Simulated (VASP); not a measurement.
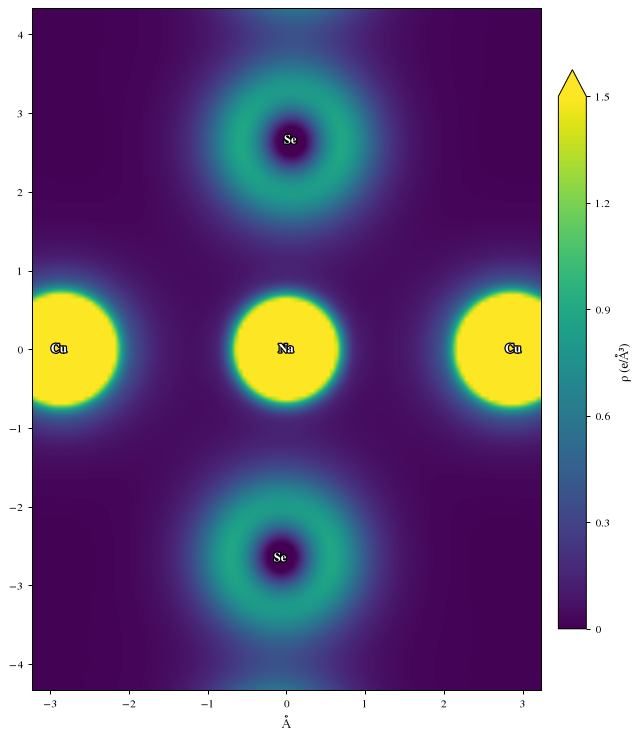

Figure. NaCuSe₂. Valence charge density (pseudo) on the (11̄0) plane of the conventional cell.

Space group P-1; a generated structure, not necessarily the stable one; changed on purpose from its base cell (cell strained at random at fixed volume); computed pressure about 5 GPa in this cell.

The calculation used VASP 6.6.1, VASP Kohn-Sham DFT of a periodic cell, PBEsol, spin-orbit coupling, VASP PAW PBE potentials, recommended.

The density is the valence pseudo-density of a PAW calculation; it isn't the true density close to the nuclei.

Interpret the plot.

- Atoms in the plane: Na, Cu and Se.
- Na–Se (2.65 Å): ρ is about 0.21 e/Å³ halfway.
- Na–Cu (2.89 Å): ρ is about 0.09 e/Å³ halfway, with its minimum of 0.07 e/Å³ about 1.2 Å from Na.
- Between the atoms the lowest density in this plane is 0.009 e/Å³.

Cost: the PBEsol single point with spin-orbit coupling behind this (4 atoms in its input) took 16 min on one MPI rank of Intel Xeon Platinum 8175M (Skylake/Cascade Lake). The host was shared with other jobs, which can slow a run.
